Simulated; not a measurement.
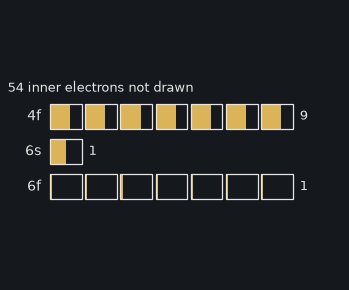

The outer shells as the input fills them: a box for each of the 2l + 1 orbitals, shaded by the share of the shell that is filled, with the electron count at the right.

# Run report: Tb, atomic calculation

Tb, configuration [Xe] 4f9 6s1 6f1. Level asked for: scalar-relativistic Kohn-Sham, BLYP, spin-polarised, spherical densities, point nucleus (a radial solver).

## Outcome

| quantity | value |
| --- | --- |
| outcome | not converged |
| total energy | −11709.7416 hartree |
| kinetic energy | 12604.8463 hartree |
| electron–nucleus energy | −28606.5163 hartree |
| Hartree energy | 4548.7025 hartree |
| exchange–correlation energy | −256.774076 hartree |
| SCF iterations | 170 |
| hardware | 1 CPU thread, shared host |
| wall time | 2.4 s |

## Diagnosis

The run did not meet its convergence test in 170 iterations, so its last values are not results. This is an excited configuration.

## Input file
```
Z 65
configuration [Xe] 4f9 6s1 6f1
relativity scalar-relativistic
functional b88,lyp
spin polarised
nucleus point
c 137.035999084
```

Energies in input and log are in hartree, lengths in bohr.

## The program's output
```
1s      1   1.0000       -1906.28857794
2s      1   1.0000        -316.13407006
2p      1   3.0000        -280.92594970
3s      1   1.0000         -70.26015946
3p      1   3.0000         -59.40508770
3d      1   5.0000         -45.25769814
4s      1   1.0000         -14.10442893
4p      1   3.0000         -10.53108748
4d      1   5.0000          -5.62932146
4f      1   7.0000          -0.33770892
5s      1   1.0000          -1.95485618
5p      1   3.0000          -1.11331030
6s      1   1.0000          -0.28465449
6f      1   1.0000          -0.01221581
1s      2   1.0000       -1906.28817850
2s      2   1.0000        -316.13236139
2p      2   3.0000        -280.92466773
3s      2   1.0000         -70.19255011
3p      2   3.0000         -59.33777692
3d      2   5.0000         -45.20595160
4s      2   1.0000         -13.94781626
4p      2   3.0000         -10.37621477
4d      2   5.0000          -5.47710184
4f      2   2.0000          -0.20726817
5s      2   1.0000          -1.87579367
5p      2   3.0000          -1.05414862
6s      2   0.0000          -0.34135296
6f      2   0.0000          -0.02140329
Etot -11709.741607308797
Ekin 12604.846313121645
Encl -28606.516303764758
Eh 4548.702459060736
Exc -256.77407572642005
err 0.0006998862414716781
it 170
```
